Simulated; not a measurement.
## In2Se (model cell, started as cuprite): following an unstable mode

Wanted: the energy along a soft mode of In2Se (model cell, started as cuprite) and the structure at the end.

Method: DFT PBEsol, scalar-relativistic, plane waves, PAW.

The structure was built from a prototype and need not be the compound's stable phase.

## (1) The structure

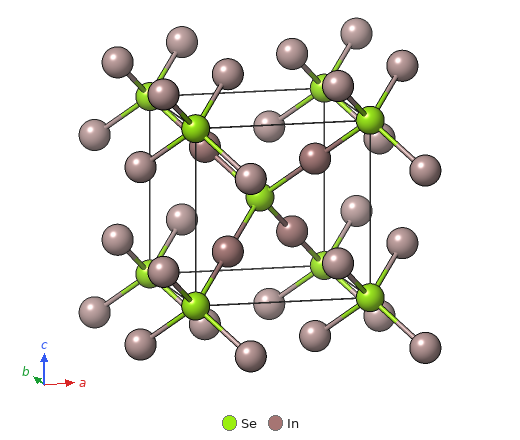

The starting structure, seen slightly off an axis (selenium green, indium brown). Some periodic images of atoms are drawn too.

## (2) Phonons on a q mesh

The cell comes from relaxations at this level that are not shown. Stability and thermal properties need the whole zone. Linear response on a 2×2×2 q mesh gives force constants as far as a supercell of that size would.

Input file input.yaml:

```yaml
crystal:
  lattice:
    - [6.6284302234, 0.0, 0.0]
    - [0.0, 6.6284302234, 0.0]
    - [0.0, 0.0, 6.6284302234]
  atoms:
    - { symbol: Se, position: [0.0, 0.0, 0.0] }
    - { symbol: Se, position: [0.5, 0.5, 0.5] }
    - { symbol: In, position: [0.25, 0.25, 0.25] }
    - { symbol: In, position: [0.75, 0.75, 0.25] }
    - { symbol: In, position: [0.75, 0.25, 0.75] }
    - { symbol: In, position: [0.25, 0.75, 0.75] }
kpoints:
  mp_grid: { grid: [6, 6, 6] }
hamiltonian:
  xc: pbesol
scf:
  occupations: { method: methfessel_paxton, width: 0.2 }
output:
  eigenvalues: true
phonons:
  method: dfpt
  qmesh: [2, 2, 2]
  temperatures: { t_max: 1000, t_step: 50 }
  qpath:
    path:
      - [[0.0, 0.0, 0.0], [0.0, 0.5, 0.0], [0.5, 0.5, 0.0], [0.0, 0.0, 0.0], [0.5, 0.5, 0.5], [0.0, 0.5, 0.0]]
      - [[0.5, 0.5, 0.5], [0.5, 0.5, 0.0]]
    npoints: 10
```

The run is started by

```bash
dft run input.yaml --threads 8 --pin off --max-ram 14336MiB --backend cpu --events-out ev --progress --plain --runs-dir out
```

Numbers of over 12 decimals in the logs are rounded to 6 here.

The program printed:

```text
Warning: phonons: the dynamical matrix that this run interpolates holds no multipole term above the dipole-dipole one, and a site of this crystal is no centre of inversion, so its interpolated transverse optical and acoustic branches and sound speeds can stay off near Gamma, and the density of states and the thermodynamics with them. What a run solves at a wave vector of phonons.qpoints, Gamma apart, where the deck admits one, is free of this, and under fd what a larger phonons.supercell samples
Engine: dft, aarch64-unknown-linux-gnu
Pseudopotentials: kind: paw
Pseudopotential: Se, paw, valence charge 16, recommended cutoff 420 eV (normal), Se.paw
Pseudopotential: In, paw, valence charge 13, recommended cutoff 420 eV (normal), In.paw
Functional definition: PBEsol
  exchange = pbesol_x
  correlation = pbesol_c
Crystal: 6 atoms, lattice volume = 291.227 Å³
Basis set: ecut = 420 eV, 5695 PW (Γ), exchange–correlation on 96×96×96 points (8 copies of the dense FFT grid, shifted against one another)
Bands: 51, of which v1, the nominal top of the filled ones, is band 42 counted from 1 (41 counted from 0)
Symmetry: 48 space group operations
k-points: 20 of 216
Non-local potential: Se, projectors of the file, l = 0: 2, l = 1: 2, l = 2: 3, l = 3: 1
Non-local potential: In, projectors of the file, l = 0: 2, l = 1: 2, l = 2: 2, l = 3: 2
PAW form: soft (Blöchl's): semilocal exchange-correlation on the pseudo side does not see the compensation charge
PAW frozen core: Se, regenerated for the run's functional, and the local potential with it (the file was generated under x = pbe(κ = 0.804, μ = 0.219515), c = pbe(β = 0.066725))
PAW frozen core: In, regenerated for the run's functional, and the local potential with it (the file was generated under x = pbe(κ = 0.804, μ = 0.219515), c = pbe(β = 0.066725))
PAW one-centre angular grid: Se, 590 points (default); XC on 64 Gauss nodes
PAW one-centre angular grid: In, 590 points (default); XC on 64 Gauss nodes
Initial density: superposition of atomic densities (neutral atoms: chi_scale 0, normalization atom), corrected by the library's trained network
Initial wavefunctions: pseudopotential atomic-orbital guess
Functional: x = pbesol(κ = 0.804, μ = 0.123457), c = pbesol(β = 0.046)
SCF iter   1: F=—  HF=-32947.148115 eV  |F-HF|=—  |Δ(HF+E_count)|=         —  Δρ=5.09e-3  dr2=2.18e-1  ethr=1.77e-3  ⟨swp⟩=7.0  Hψ=3662  notcnv=0
preconditioner: auto → LDOS  [metal: Δε(μ)=0.033 eV  Ē_g=12.756 eV  σ=0.200 eV  W_gap=0.14  n_scr=56 (ndim 8)  ℏωp=17.4 eV  f_vac=0.169  D(μ)=4.60/eV (n_scr^D=26)  β→1.0]
SCF iter   2: F=—  HF=-32947.123221 eV  |F-HF|=—  |Δ(HF+E_count)|=   2.49e-2  S|Δr|=    0.00e0  Δρ=1.35e-3  dr2=1.21e-2  ethr=2.59e-4  ⟨swp⟩=2.0  Hψ=1246  notcnv=0
SCF iter   3: F=—  HF=-32947.124309 eV  |F-HF|=—  |Δ(HF+E_count)|=   1.09e-3  S|Δr|=    0.00e0  Δρ=8.05e-4  dr2=1.56e-3  ethr=1.44e-5  ⟨swp⟩=2.0  Hψ=1614  notcnv=0
SCF iter   4: F=—  HF=-32947.123833 eV  |F-HF|=—  |Δ(HF+E_count)|=   4.77e-4  S|Δr|=    0.00e0  Δρ=2.57e-4  dr2=1.53e-4  ethr=1.85e-6  ⟨swp⟩=2.0  Hψ=1617  notcnv=0
SCF iter   5: F=—  HF=-32947.123802 eV  |F-HF|=—  |Δ(HF+E_count)|=   3.12e-5  S|Δr|=    0.00e0  Δρ=3.09e-5  dr2=3.85e-6  ethr=1.82e-7  ⟨swp⟩=2.0  Hψ=1610  notcnv=0
SCF iter   6: F=—  HF=-32947.123776 eV  |F-HF|=—  |Δ(HF+E_count)|=   2.53e-5  S|Δr|=    0.00e0  Δρ=1.02e-5  dr2=5.88e-7  ethr=4.58e-9  ⟨swp⟩=2.0  Hψ=1838  notcnv=0
SCF iter   7: F=—  HF=-32947.123776 eV  |F-HF|=—  |Δ(HF+E_count)|=   5.54e-7  S|Δr|=    0.00e0  Δρ=1.40e-6  dr2=3.43e-9  ethr=7.00e-10  ⟨swp⟩=2.0  Hψ=1816  notcnv=0
SCF iter   8: F=—  HF=-32947.123776 eV  |F-HF|=—  |Δ(HF+E_count)|=   3.99e-9  S|Δr|=    0.00e0  Δρ=4.45e-7  dr2=5.35e-10  ethr=4.09e-12  ⟨swp⟩=2.0  Hψ=1838  notcnv=0
SCF iter   9: F=—  HF=-32947.123776 eV  |F-HF|=—  |Δ(HF+E_count)|=  5.89e-10  S|Δr|=    0.00e0  Δρ=6.77e-8  dr2=1.73e-11  ethr=1.00e-12  ⟨swp⟩=2.0  Hψ=1817  notcnv=0
SCF iter  10: F=-32947.123776 eV  HF=-32947.123776 eV  |F-HF|=1.46e-11  |Δ(HF+E_count)|=    0.00e0  S|Δr|=    0.00e0  Δρ=1.02e-8  dr2=3.81e-13  ethr=1.00e-12  ⟨swp⟩=11.8  Hψ=4573  notcnv=0
SCF 1 converged in 10 iterations: F = -32947.123776 eV  dr2 = 3.81e-13
  greatest PAW one-centre occupation: 1.000 electrons in one spin orbital (limit 2), on the Se atom at site 1 (counted from 0), in its partial waves of l = 2
Initial density: read from a saved state, or passed on in memory by an earlier SCF of this step, an earlier step, the calling program or the single point that the run made first
iter 1 solved again at ethr=2.62e-7 eV; its pass at ethr=3.10e-3 eV (dr2=2.20e-4 eV) is discarded
SCF iter   1: F=—  HF=-32947.123808 eV  |F-HF|=—  |Δ(HF+E_count)|=         —  Δρ=1.10e-6  dr2=1.50e-9  ethr=2.62e-7  ⟨swp⟩=3.2  Hψ=5871  notcnv=0
eigensolver tolerance schedule: the retry pair's looser diagonalisation over-reported the residual by 146857.79 of it (diagonalisation noise at an unbounded share of the residual, at the tolerance the schedule requests for it); recorded, not acted on — ethr = c·dr2/N_el stays at c = 1.0e-1
preconditioner: auto → LDOS  [metal: Δε(μ)=0.052 eV  Ē_g=12.769 eV  σ=0.200 eV  W_gap=0.22  n_scr=56 (ndim 8)  ℏωp=17.4 eV  f_vac=0.230  D(μ)=5.21/eV (n_scr^D=26)  β→1.0]
SCF iter   2: F=—  HF=-32947.123776 eV  |F-HF|=—  |Δ(HF+E_count)|=   3.24e-5  S|Δr|=    0.00e0  Δρ=1.62e-6  dr2=3.57e-9  ethr=1.78e-12  ⟨swp⟩=4.0  Hψ=2837  notcnv=0
SCF iter   3: F=—  HF=-32947.123776 eV  |F-HF|=—  |Δ(HF+E_count)|=   1.96e-9  S|Δr|=    0.00e0  Δρ=5.99e-7  dr2=4.16e-10  ethr=1.78e-12  ⟨swp⟩=2.0  Hψ=1696  notcnv=0
SCF iter   4: F=—  HF=-32947.123776 eV  |F-HF|=—  |Δ(HF+E_count)|=  1.46e-10  S|Δr|=    0.00e0  Δρ=4.15e-7  dr2=2.08e-10  ethr=1.00e-12  ⟨swp⟩=1.0  Hψ=1020  notcnv=0
SCF iter   5: F=—  HF=-32947.123776 eV  |F-HF|=—  |Δ(HF+E_count)|=  5.09e-11  S|Δr|=    0.00e0  Δρ=2.77e-7  dr2=9.32e-11  ethr=1.00e-12  ⟨swp⟩=1.0  Hψ=1020  notcnv=0
SCF iter   6: F=—  HF=-32947.123776 eV  |F-HF|=—  |Δ(HF+E_count)|=  4.37e-11  S|Δr|=    0.00e0  Δρ=2.08e-7  dr2=5.31e-11  ethr=1.00e-12  ⟨swp⟩=1.0  Hψ=1020  notcnv=0
SCF iter   7: F=—  HF=-32947.123776 eV  |F-HF|=—  |Δ(HF+E_count)|=  7.28e-12  S|Δr|=    0.00e0  Δρ=1.55e-7  dr2=2.95e-11  ethr=1.00e-12  ⟨swp⟩=1.0  Hψ=1020  notcnv=0
SCF iter   8: F=-32947.123776 eV  HF=-32947.123776 eV  |F-HF|=7.28e-12  |Δ(HF+E_count)|=  2.91e-11  S|Δr|=    0.00e0  Δρ=8.08e-8  dr2=8.05e-12  ethr=1.00e-12  ⟨swp⟩=1.1  Hψ=2143  notcnv=0
SCF 2 converged in 8 iterations: F = -32947.123776 eV  dr2 = 8.05e-12
phonons: the bands overlap, so this run is a metal and interpolates without the dipole-dipole term. If the crystal is really an insulator or semiconductor, its LO-TO splitting is missing
NSCF: frozen V_eff on 20 k-points
NSCF: frozen V_eff on 68 k-points
DFPT response loops at q = (0, 0, 0) (fractional): preconditioner auto → none (partly filled bands, converged f_vac=0.230); β = 0.50; Broyden in place of MSR1
NSCF: frozen V_eff on 224 k-points
DFPT response loops at q = (0, 0, -0.5) (fractional): mixed as the last ones told, above
NSCF: frozen V_eff on 224 k-points
DFPT response loops at q = (0, -0.5, -0.5) (fractional): mixed as the last ones told, above
NSCF: frozen V_eff on 136 k-points
DFPT response loops at q = (-0.5, -0.5, -0.5) (fractional): mixed as the last ones told, above
SCF converged after 10 iterations
Stability not checked: this state was not tested for a lower state beside it, because cold or Methfessel-Paxton smearing, or corrected tetrahedra, fill the levels in a way that the test cannot read (fill_not_monotonic; see scf.lower_state_search)
Free energy (F): -32947.123776 eV
Harris-Foulkes:  -32947.123776 eV  (|F-HF|=1.46e-11)
Internal energy: -32947.140452 eV  (E = F + TS)
E sigma→0 (E₀):  -32947.127945 eV
Entropy (-TS):   0.016676 eV (2.779 meV/atom)
Fermi energy:    3.251288 eV
--- Per-component energies (eV) ---
  E_band       = -1351.180651
  E_kinetic    = 1192.188491
  E_local      = -12907.831917  (includes V_loc(G=0)·N_el)
  E_nonlocal   = 283.532252
  E_hartree    = 5707.136239
  E_xc         = -1058.540898
  E_vxc        = -590.696930  (∫ρ·V_xc dr)
  E_paw        = -20051.406134  (= ΣΔE_a)
  E_vpaw       = -742.643916  (= ΣTr[D̂ρ^β])
  E_aug_tail   = -0.001075  (compensation charges beyond the density's cutoff)
  E_ewald      = -6115.177921
  E_core_change = 2.960511  (= ΣΔE_core)
  E_smearing   = 0.016676  (= −TS)
  E_closure    = -0.000000  (closes the sum)
  Σ components = -32947.123776   (vs F -32947.123776, Δ=0.00e0)
--- Band table (eV; the first three rows and the last of 20) ---
  k-point 0: bands = [... 38 lower, 0.4272, 2.9530, 2.9530, 3.3989, 3.3989, 3.3989, 5.3333, 5.3333, ... 5 higher]
  k-point 1: bands = [... 38 lower, 0.7138, 3.0468, 3.1305, 3.2329, 3.3015, 3.3015, 4.9948, 5.3773, ... 5 higher]
  k-point 2: bands = [... 38 lower, 1.3276, 2.7072, 3.1463, 3.1463, 3.3247, 3.6904, 4.3638, 5.2947, ... 5 higher]
  k-point 19: bands = [... 38 lower, 0.3429, 3.2853, 3.2853, 3.2853, 3.7690, 3.7690, 3.7690, 5.7305, ... 5 higher]
--- Phonons (Γ-DFPT): 2 representative perturbations + reference (Σ response iterations 6) ---
  ASR residual: 6.713e-5 → 0.000e0 eV/Å²; symmetrization residual: 1.974e-5 eV/Å²
  ASR residual per site (eV/Å²): 6.71e-5 6.71e-5 2.19e-5 2.19e-5 2.19e-5 2.19e-5
  Γ frequencies (cm⁻¹): -116.34 -116.34 -116.34 -101.77 -101.77 -101.77 -73.98 -73.98 -73.98 -60.23 -60.23 0.00 0.00 0.00 37.13 37.13 37.13 118.95
--- Phonons (arbitrary-q DFPT): 4 irreducible q on the 2×2×2 mesh ---
  q = [0.0000, 0.0000, 0.0000] (star 1, of the zone-centre solve; hermiticity 1.34e-5, symmetrization 2.47e-11): -116.34 -116.34 -116.34 -101.77 -101.77 -101.77 -73.98 -73.98 -73.98 -60.23 -60.23 -0.00 0.00 0.00 37.13 37.13 37.13 118.95
  q = [0.0000, 0.0000, -0.5000] (star 3, 4 solved perturbations in 284 linear systems a pass and spin channel, the states on 112 of 216 k-point pairs; hermiticity 2.28e-5, symmetrization 1.94e-11): -98.33 -98.33 -83.88 -83.88 -74.23 -74.23 -64.81 -64.81 -40.33 -40.33 -16.47 -16.47 29.33 29.33 38.38 38.38 81.28 81.28
  q = [0.0000, -0.5000, -0.5000] (star 3, 4 solved perturbations in 284 linear systems a pass and spin channel, the states on 112 of 216 k-point pairs; hermiticity 1.32e-5, symmetrization 4.74e-12): -105.43 -105.43 -90.44 -90.44 -77.17 -77.17 -50.48 -50.48 -35.65 -35.65 -34.10 -34.10 -4.53 -4.53 37.92 37.92 84.81 84.81
  q = [-0.5000, -0.5000, -0.5000] (star 1, 2 solved perturbations in 108 linear systems a pass and spin channel, the states on 68 of 216 k-point pairs; hermiticity 1.75e-5, symmetrization 1.06e-10): -104.72 -104.72 -104.72 -82.49 -82.49 -82.49 -62.18 -62.18 -62.18 -33.97 -33.97 -24.44 -24.44 -24.44 42.71 42.71 42.71 124.25
  sum rule: each row above includes the acoustic sum rule's correction from the zone centre's row sums; it moved no ω² by more than (0.48 cm⁻¹)²
  mesh force constants: q→R imaginary residual 2.74e-17; ASR residual 6.713e-5 → 0.000e0 eV/Å²; symmetrization residual 6.661e-16 eV/Å²
  interpolated dispersion: 62 rows × 18 modes
  density of states and harmonic sums: on the 10×10×10 q-mesh, interpolated from the force constants of a 2×2×2 supercell (no non-analytic term)
  largest difference from the sums on the solved wave vectors: F 2.26e-1 eV, S 2.81e-4 and C_V 5.54e-5 eV/K
  zero-point energy: 0.016775 eV/cell   skipped modes (ω ≤ 0): 711, of them read as no rigid motion or as one in doubt: 708 (1.261e1 modes/cell left out, lowest -116.34 cm⁻¹)   left out of the sums: 7.01e-1 of the cell's modes: C_V's classical limit lies that fraction below 3 k_B per atom; for a crystal, a wire or a layer, F and S can be off by more, and a phonons.interpolated_qmesh denser along its periods is the remedy for the sampling
```

The job ended after 3.1 min (8 threads of Arm Neoverse V2, shared host; peak memory 4.3 GiB; 24 min of CPU time).

This step gave:

* volume per atom: 48.54 Å³
* gap on the k-mesh: 0 eV
* sum-rule residual before enforcement: 6.71e-5 eV/Å²
* lowest frequency on the path: -116.5 cm⁻¹
* point group: m-3m
* highest frequency on the path or at a solved wavevector: 124.2 cm⁻¹
* highest optical mode at the zone centre (no LO-TO term): 119.0 cm⁻¹
* lowest optical zone-centre mode: -116.3 cm⁻¹
* lowest mode on the q mesh (acoustic modes at Γ apart): -116.3 cm⁻¹

Frequencies (cm⁻¹) solved at each irreducible wavevector; negative means imaginary. Frequencies by wavevector, by row:

```
q in reciprocal lattice units  star  mode 1  mode 2  mode 3  mode 4  mode 16  mode 17  mode 18
                        0 0 0     1  -116.3  -116.3  -116.3  -101.8     37.1     37.1      119
                     0 0 -0.5     3   -98.3   -98.3   -83.9   -83.9     38.4     81.3     81.3
                  0 -0.5 -0.5     3  -105.4  -105.4   -90.4   -90.4     37.9     84.8     84.8
               -0.5 -0.5 -0.5     1  -104.7  -104.7  -104.7   -82.5     42.7     42.7    124.2
```

Interpolated from a 2×2×2 q mesh. Phonon branches along the path, in cm⁻¹:

```
    point  branch 1  branch 2  branch 3  branch 4  branch 15  branch 16  branch 17  branch 18
        Γ      -116      -116      -116      -102         37         37         37        119
        X       -98       -98       -84       -84         38         38         81         81
        M      -105      -105       -90       -90         38         38         85         85
        Γ      -116      -116      -116      -102         37         37         37        119
        R      -105      -105      -105       -82         43         43         43        124
        X       -98       -98       -84       -84         38         38         81         81
jump to R      -105      -105      -105       -82         43         43         43        124
        M      -105      -105       -90       -90         38         38         85         85
```

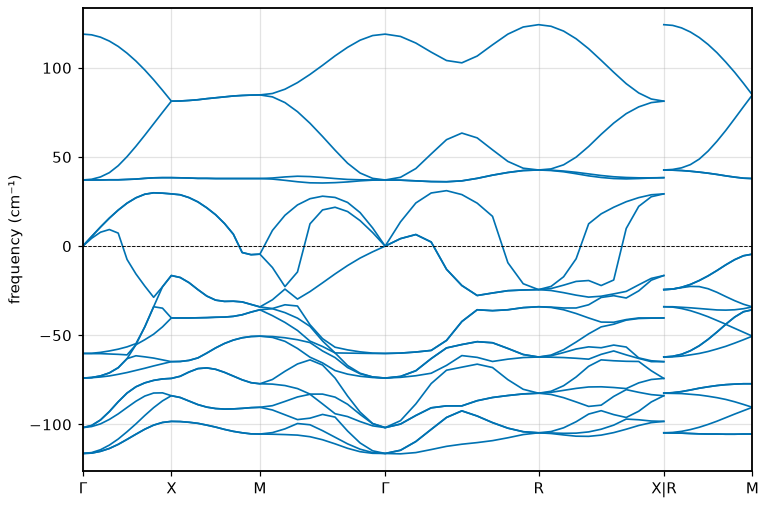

Phonon branches along the path.

Symmetry leaves 4 wavevectors to solve. The lowest mode among them, the acoustic zeros apart, lies at Γ and is imaginary, 116.3i cm⁻¹, so the energy falls along it.

## (3) The mode frozen in, largest atomic shift 0 Å

The mode followed lies at Γ with frequency 116.3i cm⁻¹ and is 3-fold degenerate, the softest among the wavevectors solved. At small amplitude the distorted cell has space group no. 160 by a symmetry search on the positions. The undistorted cell that holds it gives the zero of energy on the same k mesh.

input.yaml, the sections that differ from step 2:

```yaml
output:
  forces: true
  stress: true
  eigenvalues: true
# crystal, kpoints, hamiltonian, scf: as in step 2
# phonons: removed
```

The program printed:

```text
[...]
Crystal: 6 atoms, lattice volume = 291.227 Å³
Basis set: ecut = 420 eV, 5695 PW (Γ), exchange–correlation on 90×90×90 points (8 copies of the dense FFT grid, shifted against one another)
Bands: 51, of which v1, the nominal top of the filled ones, is band 42 counted from 1 (41 counted from 0)
Symmetry: 48 space group operations
[...]
k-points: 20 of 216
[...]
k-point 0: bands = [... 38 lower, 0.4272, 2.9530, 2.9530, 3.3989, 3.3989, 3.3989, 5.3333, 5.3333, ... 5 higher]
  k-point 1: bands = [... 38 lower, 0.7138, 3.0468, 3.1304, 3.2329, 3.3015, 3.3015, 4.9948, 5.3773, ... 5 higher]
  k-point 2: bands = [... 38 lower, 1.3276, 2.7072, 3.1463, 3.1463, 3.3247, 3.6903, 4.3638, 5.2947, ... 5 higher]
  k-point 19: bands = [... 38 lower, 0.3429, 3.2853, 3.2853, 3.2853, 3.7690, 3.7690, 3.7690, 5.7305, ... 5 higher]
[key lines of the parts left out:]
SCF converged after 7 iterations
Free energy (F): -32947.123776 eV
Fermi energy:    3.251288 eV
P = ⅓ Tr σ = -0.0002 GPa (-0.002 kbar)
```

It took 1.9 s on 8 threads; peak memory 1.1 GiB; 14 s of CPU time.

This step gave:

| Item | Value |
| --- | --- |
| pressure | -1.66e-4 GPa |
| energy from the undistorted cell | 0 meV/atom |

The run ends at a pressure of 0.00 GPa.

## (4) The mode frozen in, largest atomic shift 0.32 Å

The atoms are moved along the unstable eigenvector, the largest shift by 0.32 Å, with the cell fixed.

input.yaml, the sections that differ from step 3:

```yaml
crystal:
  lattice:
    - [6.6284302234, 0.0, 0.0]
    - [0.0, 6.6284302234, 0.0]
    - [0.0, 0.0, 6.6284302234]
  atoms:
    - { symbol: Se, position: [0.0278726757, 0.0278726757, -0.0278726757] }
    - { symbol: Se, position: [0.5278726757, 0.5278726757, 0.4721273243] }
    - { symbol: In, position: [0.2404146864, 0.2404146864, 0.2622535102] }
    - { symbol: In, position: [0.743082883, 0.743082883, 0.256917117] }
    - { symbol: In, position: [0.7377464898, 0.2404146864, 0.7595853136] }
    - { symbol: In, position: [0.2404146864, 0.7377464898, 0.7595853136] }
# kpoints, hamiltonian, scf, output: as in step 3
```

The program printed:

```text
[...]
Crystal: 6 atoms, lattice volume = 291.227 Å³
Basis set: ecut = 420 eV, 5695 PW (Γ), exchange–correlation on 90×90×90 points (8 copies of the dense FFT grid, shifted against one another)
Bands: 51, of which v1, the nominal top of the filled ones, is band 42 counted from 1 (41 counted from 0)
Symmetry: 6 space group operations
[...]
k-points: 32 of 216 (time reversal used)
[...]
k-point 0: bands = [... 38 lower, 0.7578, 2.5246, 2.5246, 3.3352, 3.7165, 3.7165, 5.2849, 5.2849, ... 4 higher]
  k-point 1: bands = [... 38 lower, 0.8849, 2.5762, 2.5774, 3.2272, 3.6428, 3.7210, 4.9589, 5.3167, ... 4 higher]
  k-point 2: bands = [... 38 lower, 1.3529, 2.4315, 2.6874, 3.1125, 3.6114, 3.9287, 4.3667, 5.1724, ... 4 higher]
  k-point 31: bands = [... 38 lower, 0.4847, 3.0022, 3.0022, 3.0692, 3.8774, 3.8774, 4.0644, 5.6951, ... 4 higher]
[key lines of the parts left out:]
SCF converged after 9 iterations
Free energy (F): -32947.312401 eV
Fermi energy:    3.407582 eV
P = ⅓ Tr σ = 0.4700 GPa (4.700 kbar)
```

Run time: 4.7 s. Hardware: 8 threads; peak memory 1.1 GiB.

This step gave:

```
pressure                         : 0.4700 GPa
gap on the k-mesh                : 0.2668 eV
energy from the undistorted cell : -31.96 meV/atom
```

The energy, extrapolated to zero smearing, is -31.96 meV/atom against the undistorted cell.

The run ends at a pressure of 0.47 GPa, with forces up to 0.98 eV/Å.

## (5) Energy along the mode, all amplitudes (two of the runs are shown above)

An imaginary frequency means negative curvature, so the energy should fall and then rise again as anharmonic terms take over.

Numbers from this step:

| Item | Value |
| --- | --- |
| depth at the lowest point sampled | 31.96 meV/atom |
| largest atomic shift at that point | 0.32 Å |

Table of energy from the parent by largest atomic shift:

```
largest atomic shift (Å)  energy from the parent (meV/atom)
                   0.000                                  0
                   0.040                              -1.55
                   0.080                              -5.76
                   0.140                              -14.6
                   0.220                              -25.9
                   0.320                              -32.0
                   0.450                              -5.76
                   0.600                                125
```

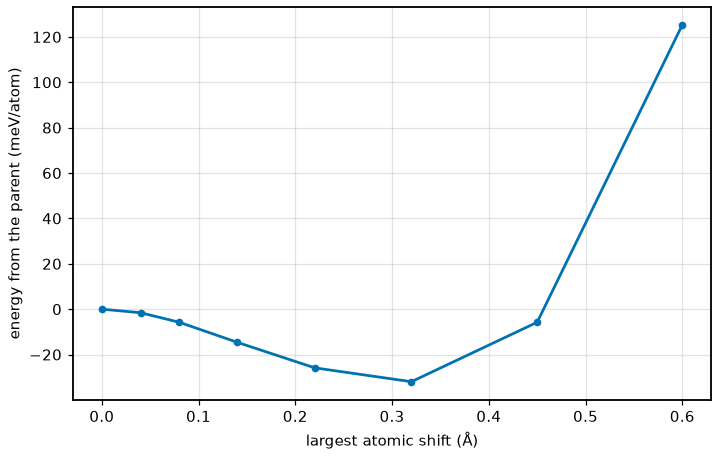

Energy from the parent against largest atomic shift.

Displacement at unit largest shift by atom:

```
atom   x (Å)   y (Å)   z (Å)   size
 Se1   0.577   0.577  -0.577  0.999
 Se2   0.577   0.577  -0.577  0.999
 In3  -0.199  -0.199   0.254  0.379
 In4  -0.143  -0.143   0.143  0.248
 In5  -0.254  -0.199   0.199  0.379
 In6  -0.199  -0.254   0.199  0.379
```

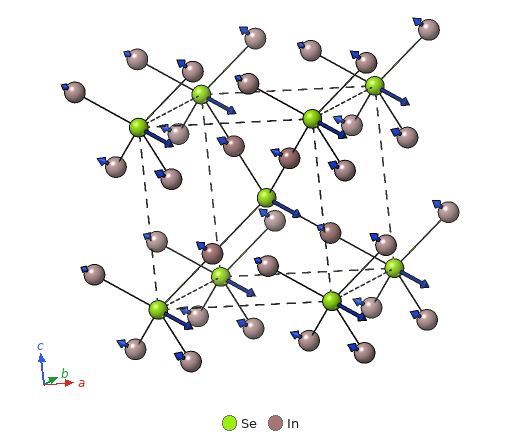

Displacement at unit largest shift as arrows, the longest 0.999 Å. Some periodic images of atoms are drawn too.

The lowest of the steps tried is at 0.32 Å, 32.0 meV/atom below the parent; the bottom of the well need not coincide with a step.

(Continued in part 2 of 3.)

[Logs are printed without paths, hosts, clocks, repeated set-up lines and the standing remarks that a program may print on its own settings, such as how far it seeks lower states.]

[Hosts, paths, dates, database ids (printed as entryN), source tags and the programs' standing remarks are cut or masked in the printed files.]
